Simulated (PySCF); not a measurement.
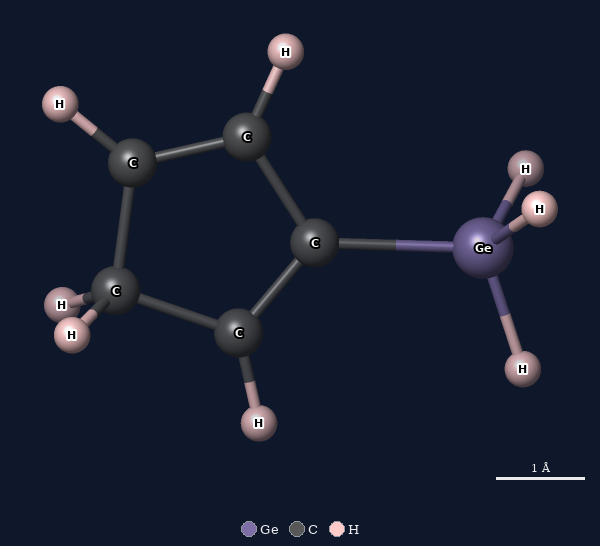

Fig. 1: The structure as given in the input (ball-and-stick view, seen at a tilt). Sticks mark near contacts.

## NMR shielding calculation of C₅H₈Ge

C₅H₈Ge, SMILES [GeH3][C]1=CCC=C1, computed with GIAO revPBE/pcSseg-1 NMR shielding, non-relativistic, IEF-PCM acetone (PySCF 2.14.0).

The geometry comes from this level: GFN1-xTB. Figures and captions count atoms from 1; the log counts them from 0 in places.

Input:
```
{"job": {"xc": "revPBE", "basis": "pcSseg-1", "solvent": "acetone", "grid": 3, "scf": {"level_shift": 0.2}, "kind": "nmr", "pop": false}, "charge": 0, "multiplicity": 1}
Ge     2.377090    -0.014187    -0.006880
C      0.447582    -0.004445    -0.001838
C     -0.383328    -1.047763    -0.242586
C     -1.810444    -0.602395    -0.139609
C     -1.674489     0.849977     0.195968
C     -0.376217     1.176156     0.271237
H      2.922517     0.403988     1.316941
H      2.918650     0.939786    -1.017619
H      2.888289    -1.377202    -0.320825
H     -0.108957    -2.068779    -0.478351
H     -2.351867    -0.755231    -1.078121
H     -2.352214    -1.151393     0.636514
H     -2.527961     1.495369     0.345114
H      0.030670     2.155646     0.497889
```

The first line tells a small driver script what to run in PySCF; the rest is the geometry in Å.

Hardware: 1 CPU thread, shared host.

Run as:
```bash
OMP_NUM_THREADS=1 python <driver script> task.json out
```

What the program printed:
```
final grid: 169696 points
cycle   1  E = -2271.7709236926  dE = -5.416e-02  |g| = 1.010e+00  |ddm| = 3.604e+00
cycle   2  E = -2271.7639211293  dE =  7.003e-03  |g| = 1.012e+00  |ddm| = 9.753e-01
cycle   3  E = -2271.8486649959  dE = -8.474e-02  |g| = 7.527e-02  |ddm| = 4.658e-01
cycle   4  E = -2271.8498466051  dE = -1.182e-03  |g| = 4.692e-02  |ddm| = 1.244e-01
cycle   5  E = -2271.8503290046  dE = -4.824e-04  |g| = 1.308e-02  |ddm| = 2.927e-02
cycle   6  E = -2271.8503688167  dE = -3.981e-05  |g| = 3.167e-03  |ddm| = 1.156e-02
cycle   7  E = -2271.8503715671  dE = -2.750e-06  |g| = 9.176e-04  |ddm| = 3.458e-03
cycle   8  E = -2271.8503717803  dE = -2.132e-07  |g| = 1.826e-04  |ddm| = 9.404e-04
cycle   9  E = -2271.8503717876  dE = -7.371e-09  |g| = 7.212e-05  |ddm| = 2.585e-04
cycle  10  E = -2271.8503717891  dE = -1.481e-09  |g| = 1.556e-05  |ddm| = 9.037e-05
cycle  11  E = -2271.8503717892  dE = -1.010e-10  |g| = 5.309e-06  |ddm| = 3.209e-05
level shift removed, Fock matrix diagonalised once more
converged SCF energy = -2271.8503717892

GIAO shielding tensors (ppm)
atom      isotropic    diamagn.    paramagn.     s11        s22        s33       span
  0 Ge    1538.685    2753.672   -1214.987   1452.358   1521.019   1642.678    190.320
  1 C       43.008     258.321    -215.313    -47.349     30.225    146.147    193.496
  2 C       29.708     252.347    -222.639    -77.305     29.151    137.278    214.584
  3 C      132.105     252.412    -120.306    119.726    132.449    144.142     24.416
  4 C       42.439     254.609    -212.170    -56.635     36.410    147.542    204.176
  5 C       43.291     250.579    -207.288    -52.647     49.139    133.380    186.027
  6 H       27.829      28.635      -0.806     21.412     22.735     39.341     17.929
  7 H       27.830      28.635      -0.805     21.415     22.735     39.341     17.926
  8 H       27.950      28.859      -0.909     21.042     23.581     39.227     18.185
  9 H       24.372      32.705      -8.333     22.703     22.718     27.696      4.994
 10 H       28.261      28.735      -0.474     23.901     26.473     34.409     10.508
 11 H       28.260      28.736      -0.476     23.899     26.473     34.407     10.508
 12 H       24.691      31.276      -6.585     23.646     24.619     25.807      2.161
 13 H       24.619      32.061      -7.443     22.510     23.675     27.671      5.161
```

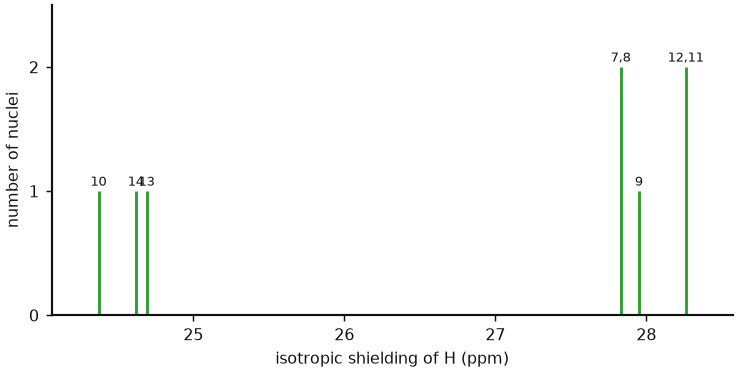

Fig. 2: Isotropic shieldings of the hydrogen nuclei in this fixed geometry, labelled by atom number; shielding grows to the right, so chemical shift grows to the left. The least shielded is H10 (24.4 ppm), the most shielded H11 (28.3 ppm).

Results in brief:

```tsv
quantity	value
outcome	converged
total energy	−2271.850372 hartree
HOMO	−5.41 eV
LUMO	−1.52 eV
dipole moment	1.64 D
isotropic shielding, Ge	1538.7 ppm
isotropic shielding, C	29.7 to 132.1 ppm
isotropic shielding, H	24.4 to 28.3 ppm
wall time	36 s
peak memory	1 GiB
```

Notes:

Spin–orbit coupling is left out, which matters for the heavy atoms.

Hardware used: one thread of Intel Xeon Platinum 8375C. The machine was shared with other jobs.
